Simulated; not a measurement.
# Work function of Mg(0001) under H

PBE in the unnamed code; the work function is that of the covered face.

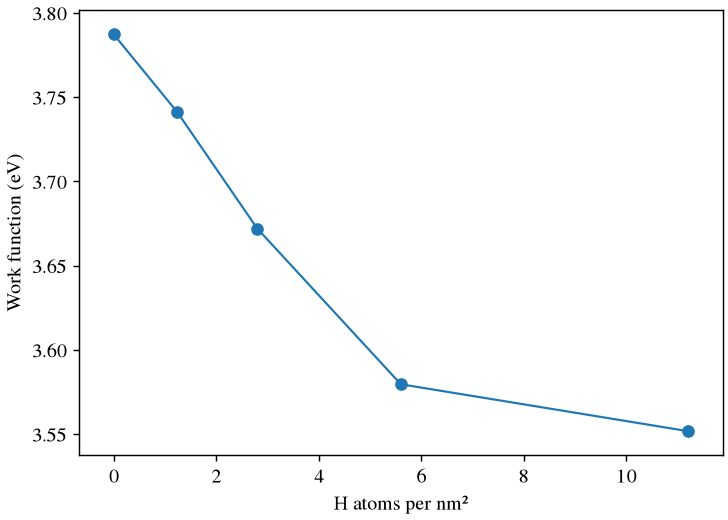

The clean face has 3.79 eV. With H the work function falls to 3.55 eV at 11.2 per nm², the densest layer that was run. H was placed in fcc hollows in every run. Whether layers this dense form on the real surface, or with other sites, isn't tested.

| H per nm² | work function (eV) |
| --- | --- |
| 0.00 | 3.79 |
| 1.25 | 3.74 |
| 2.80 | 3.67 |
| 5.60 | 3.58 |
| 11.21 | 3.55 |

Unless a measurement is named, the values are calculated.

Measured cost of this study's runs, whether or not they are used above (unnamed code, PBE, cutoff 420 eV), all on 4 threads of Arm Neoverse V1, shared host:

| run | formula | atoms | k-mesh | wall time |
| --- | --- | --- | --- | --- |
| relaxation of atoms | Mg | 4 | 12×12×1 | 4.3 s |
| relaxation of atoms | Mg36H | 37 | 4×4×1 | 3 min |
| relaxation of atoms and DOS | Mg16H | 17 | 6×6×1 | 51 s |
| relaxation of atoms and DOS | Mg8H | 18 | 6×6×1 | 1.7 min |
| relaxation of atoms | Mg4H | 5 | 12×12×1 | 8 s |
